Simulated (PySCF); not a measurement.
Run report: C$_{3}$H$_{3}$F$_{3}$O, frequency calculation

- system: C$_{3}$H$_{3}$F$_{3}$O (1,1,1-trifluoroacetone)
- method: PBE0/pcSseg-1 displacements along normal modes, gas phase (PySCF 2.14.0)

The input sets isotopic masses.

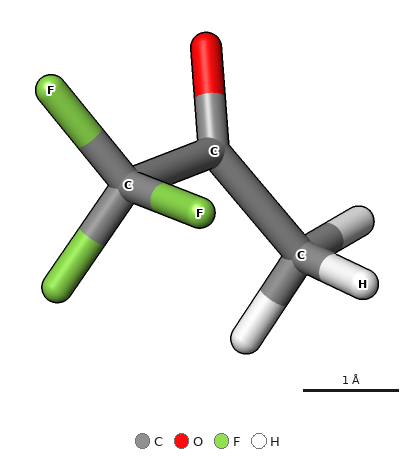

**Figure 1.** The structure as given in the input (stick view, seen at a tilt). Bond lengths as drawn: C–C 1.50 to 1.55 Å, C–F 1.32 to 1.34 Å, C–H 1.09 to 1.10 Å and C–O 1.20 Å.

## Input file
```
{"job": {"xc": "PBE0", "basis": "pcSseg-1", "grid": 2, "temperatures": [350, 700], "kind": "vib", "mass_numbers": [12, 12, 16, 12, 19, 19, 19, 1, 2, 1]}, "charge": 0, "multiplicity": 1}
C     -1.302467     0.031218    -0.171595
C     -0.060305     0.122791     0.655465
O     -0.020811     0.331524     1.834861
C      1.265288    -0.074303    -0.119908
F      1.263702    -1.265267    -0.737736
F      2.318522    -0.013624     0.674312
F      1.387069     0.870556    -1.064773
H     -1.273503     0.771460    -0.979467
H     -2.175055     0.200775     0.461436
H     -1.366909    -0.956513    -0.642709
```

The first line tells a small driver script what to run in PySCF; the rest is the geometry in Å.

Machine: 1 CPU thread, shared host.

Command:
```bash
OMP_NUM_THREADS=1 python <driver script> task.json out
```

## What the program printed
```
mode    cm-1    km/mol   phi_rrr   E(+)/cm-1  E(-)/cm-1
  1     36.54     4.80      -4.6      22.13      28.53
  2    101.43     0.00      31.6      80.02      76.74
  3    223.44     4.71       4.3      40.23      40.59
  4    229.10     1.98       0.8      42.14      40.63
  5    357.85     0.78      24.6      65.20      63.80
  6    424.40     2.47       4.8      76.53      76.28
  7    497.74     2.74      -3.1      89.06      90.32
  8    536.13    22.46      21.3      97.64      95.75
  9    603.57     8.39      -4.7     108.41     108.92
 10    618.25     0.01       1.6     111.00     112.40
 11    769.16     4.90     -73.6     135.79     141.17
 12    915.08     5.61      60.8     167.02     162.83
 13   1002.41    30.95      -1.9     181.19     180.01
 14   1069.50   117.97     -22.8     191.72     193.40
 15   1193.08   273.24       9.7     215.53     214.63
 16   1259.67   212.38      49.8     228.55     224.93
 17   1275.81    14.83       1.4     229.80     229.81
 18   1290.90   189.73     -38.4     231.33     234.01
 19   1379.40    16.77      -8.6     248.15     248.65
 20   1425.12    40.31     -42.8     255.19     258.04
 21   1877.73   147.17     572.4     359.49     318.33
 22   2322.00     0.11    1202.6     464.05     377.75
 23   3091.73     0.81   -1312.6     511.90     606.41
 24   3141.44     0.03     -34.0     566.85     569.94
```

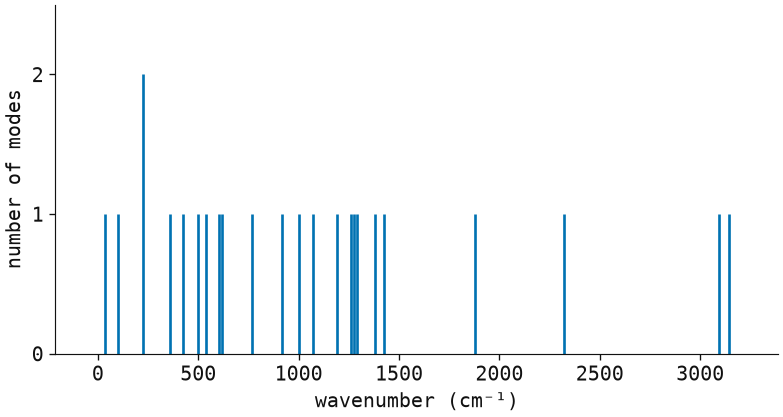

**Figure 2.** Harmonic vibrational wavenumbers from the force constants; neighbouring modes closer than 14 cm⁻¹ are counted in one stick. 24 modes from 37 to 3141 cm⁻¹, none imaginary.

## Summary

```csv
quantity,value
outcome,converged
"wavenumbers, lowest and highest",37 and 3141 cm⁻¹
wall time,18 min
peak memory,0.73 GiB
```

Hardware used: one thread of Arm Neoverse N1. The machine was shared with other jobs.
